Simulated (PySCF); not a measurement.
Run report: C3H4N2O3S, NMR shielding calculation

C3H4N2O3S, computed with GIAO revPBE/pcSseg-1 NMR shielding, non-relativistic, gas phase (PySCF 2.14.0).

Some settings of this run were made unusual or wrong on purpose. The geometry comes from this level: GFN2-xTB. Figures and captions count atoms from 1; the log counts them from 0 in places.

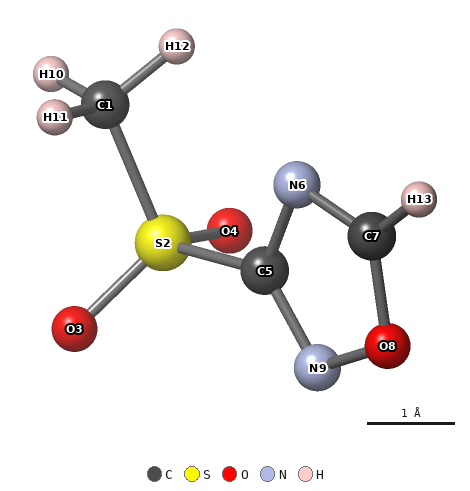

The input geometry (ball-and-stick view, seen at a tilt; atoms are numbered from 1 in the order of the input).

Input
```
{"job": {"kind": "nmr", "xc": "revPBE", "basis": "pcSseg-1", "pop": false, "grid": 0, "scf": {"max_cycle": 74}}, "charge": 0, "multiplicity": 1}
C     -1.881577     0.500925     0.346797
S     -1.039753    -0.774867    -0.609873
O     -1.362098    -2.067403    -0.089545
O     -1.208726    -0.528385    -2.009840
C      0.689326    -0.423784    -0.230443
N      1.050620     0.750380     0.362830
C      2.341347     0.649700     0.421864
O      2.790276    -0.488949    -0.087371
N      1.705869    -1.181646    -0.510965
H     -2.931346     0.467062     0.082109
H     -1.742121     0.276173     1.395615
H     -1.447040     1.456816     0.087109
H      3.030835     1.364464     0.823985
```

The first line tells a small driver script what to run in PySCF; the rest is the geometry in Å.

Hardware: 1 CPU thread, shared host.

Launch command:
```bash
OMP_NUM_THREADS=1 python <driver script> task.json out
```

Output
```
final grid: 12744 points
cycle   1  E = -849.2702965842  dE =  2.325e+00  |g| = 1.346e+00  |ddm| = 3.815e+00
cycle   2  E = -846.1148081835  dE =  3.155e+00  |g| = 3.933e+00  |ddm| = 4.733e+00
cycle   3  E = -849.5041278757  dE = -3.389e+00  |g| = 6.131e-01  |ddm| = 4.190e+00
cycle   4  E = -849.5703999673  dE = -6.627e-02  |g| = 3.858e-01  |ddm| = 9.041e-01
cycle   5  E = -849.5907348502  dE = -2.033e-02  |g| = 2.215e-01  |ddm| = 3.570e-01
cycle   6  E = -849.6011662803  dE = -1.043e-02  |g| = 6.151e-02  |ddm| = 1.901e-01
cycle   7  E = -849.6019016300  dE = -7.353e-04  |g| = 2.724e-02  |ddm| = 5.567e-02
cycle   8  E = -849.6020447119  dE = -1.431e-04  |g| = 7.758e-03  |ddm| = 2.177e-02
cycle   9  E = -849.6020540486  dE = -9.337e-06  |g| = 4.255e-03  |ddm| = 8.485e-03
cycle  10  E = -849.6020571396  dE = -3.091e-06  |g| = 1.459e-03  |ddm| = 3.471e-03
cycle  11  E = -849.6020575290  dE = -3.894e-07  |g| = 4.969e-04  |ddm| = 1.555e-03
cycle  12  E = -849.6020575790  dE = -5.003e-08  |g| = 1.779e-04  |ddm| = 5.427e-04
cycle  13  E = -849.6020575825  dE = -3.474e-09  |g| = 1.108e-04  |ddm| = 1.999e-04
cycle  14  E = -849.6020575851  dE = -2.588e-09  |g| = 1.940e-05  |ddm| = 9.322e-05
cycle  15  E = -849.6020575851  dE = -2.274e-12  |g| = 2.011e-05  |ddm| = 3.421e-05
converged SCF energy = -849.6020575851

GIAO shielding tensors (ppm)
atom      isotropic    diamagn.    paramagn.     s11        s22        s33       span
  0 C      134.165     255.473    -121.308    107.347    114.259    180.890     73.543
  1 S      217.135    1049.859    -832.724     50.370    196.176    404.858    354.488
  2 O       91.816     396.240    -304.424     34.133     78.489    162.825    128.692
  3 O       79.512     396.689    -317.177     22.330     67.272    148.933    126.603
  4 C       10.254     262.974    -252.720    -70.156     17.263     83.655    153.811
  5 N      -14.276     327.530    -341.806   -175.297    -56.485    188.955    364.251
  6 C       19.454     256.710    -237.255    -55.950     21.394     92.919    148.868
  7 O      -93.861     399.986    -493.846   -241.378   -129.952     89.747    331.125
  8 N     -129.187     323.870    -453.056   -362.559   -103.646     78.646    441.205
  9 H       28.728      27.387       1.341     26.679     26.903     32.602      5.923
 10 H       28.685      30.946      -2.261     26.462     26.605     32.987      6.525
 11 H       27.758      31.279      -3.521     24.056     27.319     31.898      7.842
 12 H       23.148      29.776      -6.627     20.971     23.715     24.759      3.788
```

Outcome

| quantity | value |
| --- | --- |
| outcome | converged |
| total energy | −849.602058 hartree |
| HOMO | −7.33 eV |
| LUMO | −2.56 eV |
| dipole moment | 5.27 D |
| isotropic shielding, C | 10.3 to 134.2 ppm |
| isotropic shielding, S | 217.1 ppm |
| isotropic shielding, O | −93.9 to 91.8 ppm |
| isotropic shielding, N | −129.2 to −14.3 ppm |
| isotropic shielding, H | 23.1 to 28.7 ppm |
| wall time | 17 s |
| peak memory | 0.72 GiB |

Some settings of this run were drawn to be unusual or wrong; see grid = 0. It converged; results that depend on the unusual settings are not reference values.

Hardware used: one thread of Arm Neoverse V2. The machine was shared with other jobs.
